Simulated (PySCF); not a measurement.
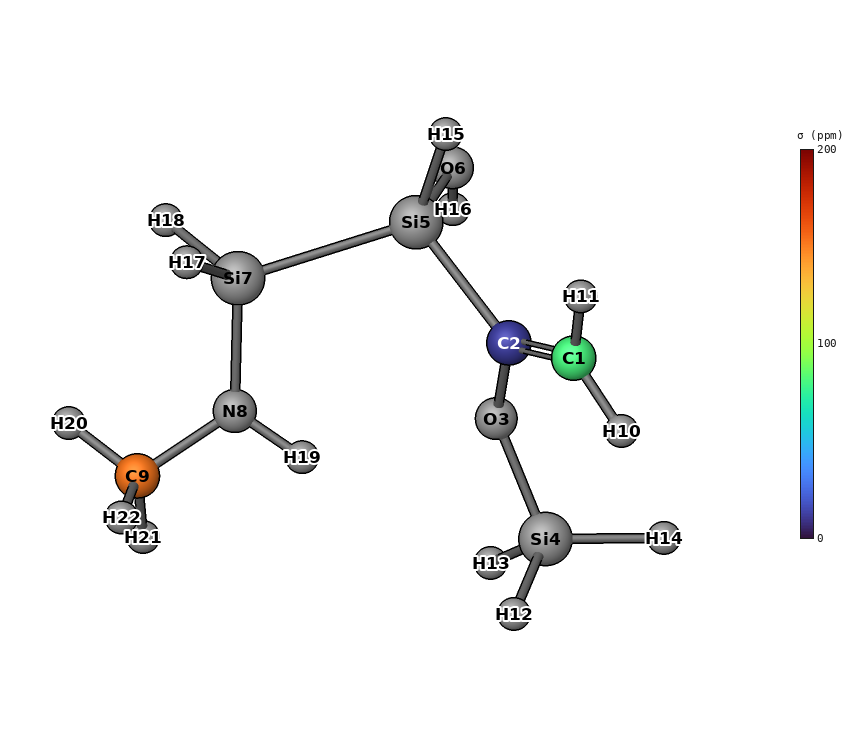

Atoms are coloured by their isotropic NMR shieldings (C only, the others grey). The geometry was computed by an optimisation with GFN2-xTB. No frequency run is at hand to confirm it as a minimum. Level of theory: GIAO PBE0/pcSseg-1 NMR shielding, non-relativistic, gas phase (PySCF 2.14.0).

List the isotropic NMR shieldings of the C atoms.

```tsv
atom	σ (ppm)
C1	81.2
C2	13.1
C9	152.1
```

The geometry is semi-empirical. Around Si such bond lengths and angles can be off by a tenth of an ångström or more and by several degrees, and values that hang on the shape move with them.

The PBE0/pcSseg-1 NMR shielding run behind this (22 atoms in its input) took 99 s (wall time) on one thread of Arm Neoverse N1, with a peak memory of 1 GiB. The host was shared with other jobs.
